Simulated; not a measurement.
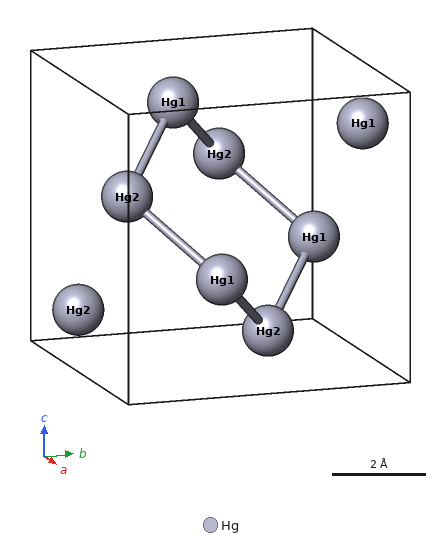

*The structure as given in the input (ball-and-stick view of the cell 4 times as large as that of the calculation, set on its symmetry axes, seen slightly off an axis; atoms are numbered from 1 in the order of the input). An atom can appear more than once, as a periodic image.*

# Hg: single-point calculation

Hg (2 atoms in the cell), computed with DFT, LDA, plane waves, PAW, no spin polarisation.

Figures and captions count atoms from 1; the log counts them from 0 in places.

Output:
```
Engine: dft, aarch64-unknown-linux-gnu
Pseudopotentials: kind: paw
Pseudopotential: Hg, paw, valence charge 20, recommended cutoff 420 eV (normal), Hg.paw
Functional definition: SPW92
  exchange = slater_x
  correlation = pw_c
Crystal: 2 atoms, lattice volume = 66.804 Å³
Basis set: ecut = 600 eV, 2229 PW (Γ)
Bands: 24, of which v1, the nominal top of the filled ones, is band 20 counted from 1 (19 counted from 0)
Symmetry: 48 space group operations
Space group: Fd-3m (ITA 227), of the structure as read, at distance tolerance 4.1e-5 Å
k-points: 72 of 1728
Non-local potential: Hg, projectors of the file, l = 0: 3, l = 1: 2, l = 2: 2, l = 3: 1
PAW form: soft (Blöchl's): semilocal exchange-correlation on the pseudo side does not see the compensation charge
PAW frozen core: Hg, regenerated for the run's functional, and the local potential with it (the file was generated under x = pbe(κ = 0.804, μ = 0.2195149727645171), c = pbe(β = 0.06672455060314922))
PAW one-centre angular grid: Hg, 590 points (default); XC on 64 Gauss nodes
Initial density: superposition of atomic densities (neutral atoms: chi_scale 0, normalization atom), corrected by the library's trained network
Initial wavefunctions: pseudopotential atomic-orbital guess
Functional: x = slater, c = lda
SCF iter   1: F=—  HF=-27044.338155 eV  |F-HF|=—  |Δ(HF+E_count)|=         —  Δρ=3.81e-3  dr2=9.47e-3  ethr=1.77e-3  ⟨swp⟩=5.7  Hψ=6880  notcnv=0
preconditioner: auto → LDOS  [metal: Δε(μ)=0.079 eV  Ē_g=10.495 eV  σ=0.100 eV  W_gap=0.19  n_scr=14 (ndim 8)  ℏωp=22.3 eV  f_vac=0.230  D(μ)=1.08/eV (n_scr^D=8)  β→1.0]
SCF iter   2: F=—  HF=-27044.339027 eV  |F-HF|=—  |Δ(HF+E_count)|=   8.72e-4  Δρ=3.58e-3  dr2=7.40e-3  ethr=2.37e-5  ⟨swp⟩=2.5  Hψ=3439  notcnv=0
SCF iter   3: F=—  HF=-27044.336528 eV  |F-HF|=—  |Δ(HF+E_count)|=   2.50e-3  Δρ=3.79e-4  dr2=1.23e-4  ethr=1.85e-5  ⟨swp⟩=2.7  Hψ=3048  notcnv=0
SCF iter   4: F=—  HF=-27044.336495 eV  |F-HF|=—  |Δ(HF+E_count)|=   3.26e-5  Δρ=5.96e-5  dr2=4.80e-6  ethr=3.08e-7  ⟨swp⟩=2.1  Hψ=2595  notcnv=0
SCF iter   5: F=—  HF=-27044.336496 eV  |F-HF|=—  |Δ(HF+E_count)|=   1.37e-6  Δρ=1.42e-5  dr2=2.21e-7  ethr=1.20e-8  ⟨swp⟩=2.0  Hψ=1932  notcnv=0
SCF iter   6: F=-27044.336496 eV  HF=-27044.336496 eV  |F-HF|=1.02e-10  |Δ(HF+E_count)|=   2.66e-9  Δρ=1.45e-6  dr2=6.54e-10  ethr=2.50e-10  ⟨swp⟩=9.1  Hψ=10997  notcnv=0
SCF 1 converged in 6 iterations: F = -27044.336496 eV  dr2 = 6.54e-10
  greatest PAW one-centre occupation: 1.000 electrons in one spin orbital (limit 2), on the Hg atom at site 1 (counted from 0), in its partial waves of l = 0
```

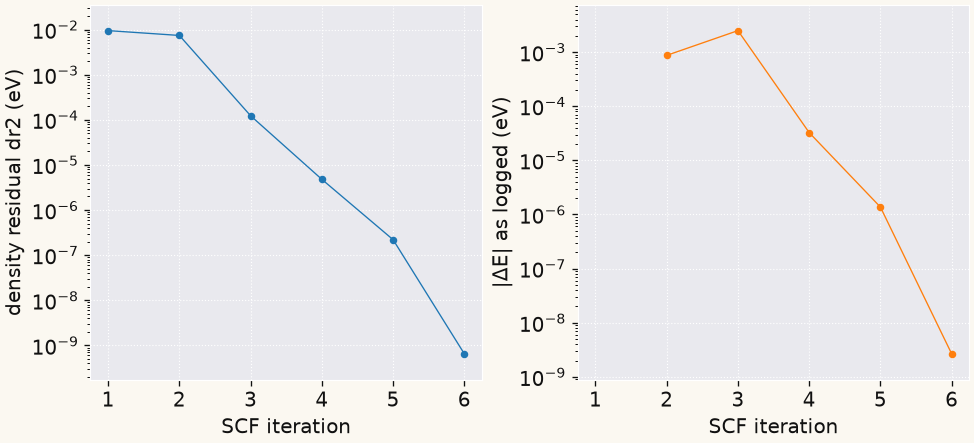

*Convergence of the self-consistent field: density residual dr2 and size of the energy change against the SCF iteration.*

The residual falls at every step.

```
NSCF: frozen V_eff on 57 k-points
SCF converged after 6 iterations
Free energy (F): -27044.336496 eV
Harris-Foulkes:  -27044.336496 eV  (|F-HF|=1.02e-10)
Internal energy: -27044.302644 eV  (E = F + TS)
E sigma→0 (E₀):  -27044.319570 eV
Entropy (-TS):   -0.033853 eV (-16.926 meV/atom)
Fermi energy:    9.187277 eV
--- Per-component energies (eV) ---
  E_band       = -1014.573243
  E_kinetic    = 1210.353946
  E_local      = -6736.266028  (includes V_loc(G=0)·N_el)
  E_nonlocal   = 160.144185
  E_hartree    = 2886.496136
  E_xc         = -437.699653
  E_vxc        = -523.685336  (∫ρ·V_xc dr)
  E_paw        = -19311.360701  (= ΣΔE_a)
  E_vpaw       = -898.113840  (= ΣTr[D̂ρ^β])
  E_aug_tail   = 0.000432  (compensation charges beyond the density's cutoff)
  E_ewald      = -4817.123145
  E_core_change = 1.152185  (= ΣΔE_core)
  E_smearing   = -0.033853  (= −TS)
  E_closure    = 0.000000  (closes the sum)
  Σ components = -27044.336496   (vs F -27044.336496, Δ=0.00e0)
--- Forces (eV/Å), atoms counted from 1 ---
  atom   1  Hg    -0.00000000     0.00000000     0.00000000
  atom   2  Hg    -0.00000000     0.00000000     0.00000000
  max |Σ_I F_I| component: 7.40e-17 eV/Å
--- Stress (GPa, compression-positive) ---
        0.013410      -0.000000      -0.000000
        0.000000       0.013410       0.000000
       -0.000000       0.000000       0.013410
  P = ⅓ Tr σ = 0.0134 GPa (0.134 kbar)
--- Band table (eV; the first three rows and the last of 72) ---
  k-point 0: bands = ["-106.1506", "-106.1419", "-54.4697", "-54.4697", "-54.4697", "-54.4031", "-54.4031", "-54.4031", "1.1289", "1.3347", "1.3347", "1.3347", "1.4144", "1.4144", "2.6439", "2.6439", "2.6439", "3.0852", "3.0852", "12.8555", "14.5388", "14.5388", "14.5388", "15.8270"]
  k-point 1: bands = ["-106.1505", "-106.1420", "-54.4701", "-54.4701", "-54.4693", "-54.4035", "-54.4027", "-54.4027", "1.1810", "1.2911", "1.2911", "1.3325", "1.4718", "1.4718", "2.6335", "2.6335", "2.6633", "3.0911", "3.0911", "12.1579", "14.1854", "14.2220", "14.2220", "15.7886"]
  k-point 2: bands = ["-106.1501", "-106.1423", "-54.4710", "-54.4710", "-54.4682", "-54.4047", "-54.4018", "-54.4018", "1.2448", "1.2448", "1.3011", "1.3396", "1.5523", "1.5523", "2.6134", "2.6134", "2.7486", "3.1027", "3.1027", "10.7362", "13.6768", "13.6768", "13.7800", "16.5331"]
  k-point 71: bands = ["-106.1462", "-106.1462", "-54.4796", "-54.4796", "-54.4365", "-54.4365", "-54.3933", "-54.3933", "1.0809", "1.0809", "1.5055", "1.5055", "2.0861", "2.0861", "2.2520", "2.2520", "3.3047", "3.3047", "5.7049", "5.7049", "9.4126", "9.4126", "16.8718", "16.8718"]
--- Löwdin populations: 2 sites ---
  site symbol       q [e]
     0     Hg     19.7295
     1     Hg     19.7295
  spilling = 0.013525 (of n_electrons = 40.000000)
```

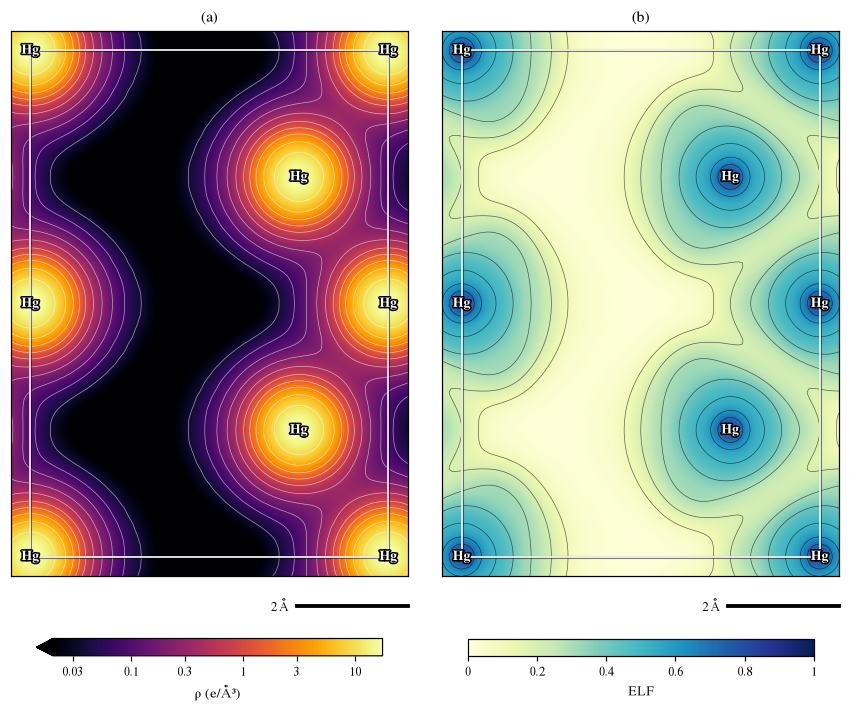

*(a) valence charge density (pseudo); (b) electron localisation function on the (101) plane of the conventional cell.*

Hg–Hg (2.79 Å): ρ at the midpoint is about 0.33 e/Å³; the ELF is about 0.20 at the midpoint; no localised pair between them. Away from the nuclei the density in this plane falls to 0.009 e/Å³ at its lowest. The strong features right at Hg lie inside the PAW spheres (semicore, d or f shells) and say nothing about bonding. The fields are those of the smooth PAW valence density.

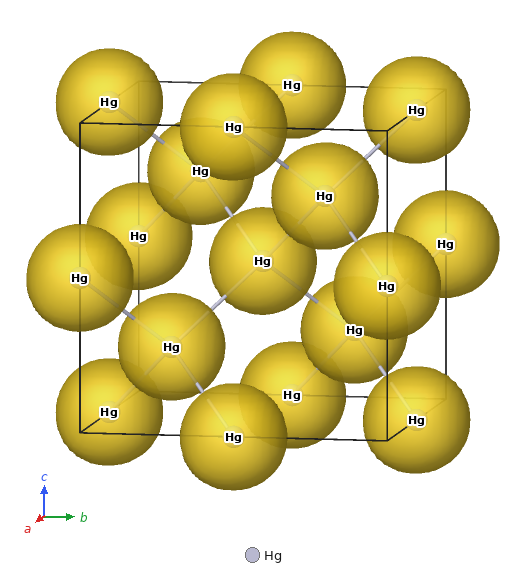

*Isosurface of the valence electron density at 0.5 e/Å³ (yellow), seen slightly off an axis. Sticks mark near contacts. The outline is the cell set on symmetry axes.*

At this value the density breaks into separate islands; it holds about 85 % of the electrons treated as valence (semicore included). It is pinched off along the Hg–Hg (2.79 Å) contacts. On the grid the lowest density along these lines, outside the cores, is 0.33 e/Å³ (Hg–Hg, 2.79 Å).

The run was set up as follows.

Input file:
```yaml
crystal:
  lattice:
    - [0.0, 3.220510656, 3.220510656]
    - [3.220510656, 0.0, 3.220510656]
    - [3.220510656, 3.220510656, 0.0]
  atoms:
    - { symbol: Hg, position: [-0.125, -0.125, -0.125] }
    - { symbol: Hg, position: [0.125, 0.125, 0.125] }
kpoints:
  mp_grid: { grid: [12, 12, 12] }
  band_path:
    path:
      - [0.0, 0.0, 0.0]
      - [0.5, 0.0, 0.5]
      - [0.625, 0.25, 0.625]
      - [0.375, 0.375, 0.75]
      - [0.0, 0.0, 0.0]
      - [0.5, 0.5, 0.5]
      - [0.5, 0.25, 0.75]
      - [0.5, 0.0, 0.5]
    npoints: 8
scf:
  occupations: { method: fermi_dirac, width: 0.1 }
hamiltonian:
  xc: lda
  pseudopotentials: { kind: paw }
output:
  forces: true
  stress: true
  eigenvalues: true
  populations: true
  write_density: true
  write_potential: true
  elf: true
  volumetric_format: npy
basis:
  ecutwfc: "600 eV"
```

Launch command:
```bash
dft run input.yaml --threads 1 --pin off --max-ram 2048MiB --backend cpu --events-out ev --progress --plain --runs-dir out
```

Results in brief:

| quantity | value |
| --- | --- |
| outcome | converged |
| space group (tolerance 0.01 Å) | Fd-3m (227) |
| electrons treated | 40 |
| free energy | −27044.3365 eV |
| Fermi energy | 9.187 eV |
| pressure | 0.01 GPa |
| largest force (length of the vector) | under 0.001 eV/Å |
| hardware | 1 thread of Arm Neoverse V1, 112 GiB of memory available, shared host |
| wall time | 16 s |
| peak memory | 0.41 GiB |

Settings chosen away from the usual ones: basis.ecutwfc = "600 eV". Spin–orbit coupling is left out, which matters for Hg.
